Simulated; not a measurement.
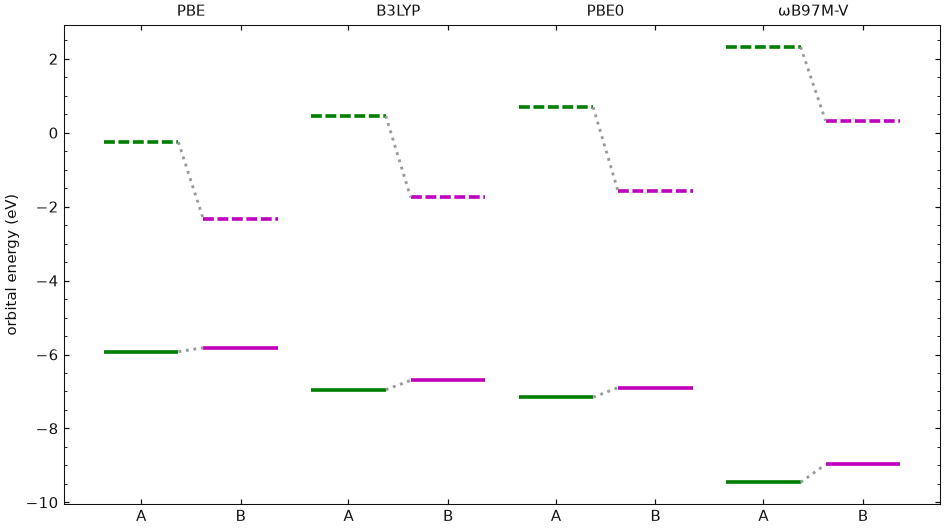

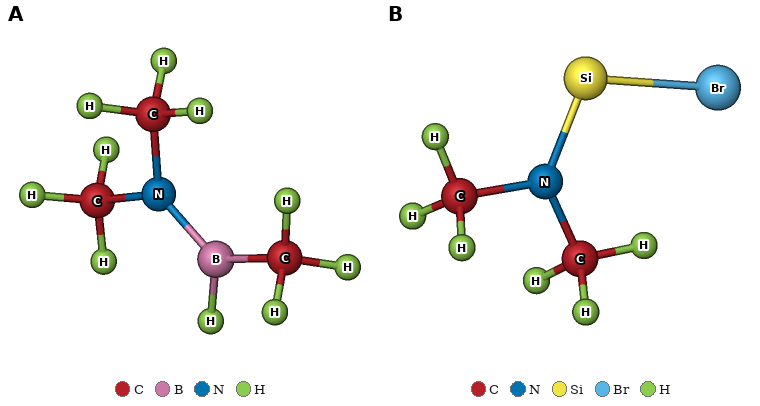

One change: A, C₃H₁₀BN (SMILES CBN(C)C), becomes B, C₂H₆BrNSi (SMILES CN(C)[Si]Br). CH₄B (bound through B) on N is replaced by SiBr (bound through Si). HOMO (solid) and LUMO (dashed) computed in def2-TZVPP at PBE0-D4/def2-TZVP geometries, both minima by their frequencies, gas phase. Empty levels above zero depend strongly on the basis.

### What does the change do to HOMO and LUMO?

PBE: the HOMO rises by 0.10 eV, the LUMO falls by 2.08 eV, and the separation goes from 5.67 to 3.49 eV. B3LYP: the HOMO rises by 0.25 eV, the LUMO falls by 2.20 eV, and the separation goes from 7.41 to 4.95 eV. PBE0: the HOMO rises by 0.26 eV, the LUMO falls by 2.28 eV, and the separation goes from 7.85 to 5.31 eV. ωB97M-V: the HOMO rises by 0.49 eV, the LUMO falls by 1.99 eV, and the separation goes from 11.78 to 9.30 eV.

### Do the functionals agree on the effect?

They agree on the direction for both levels; the HOMO shift lies between 0.10 and 0.49 eV and the LUMO shift between −2.28 and −1.99 eV, while the separations themselves differ by up to 6.1 eV between functionals.

Known limits of this run: one conformer of each flexible molecule.
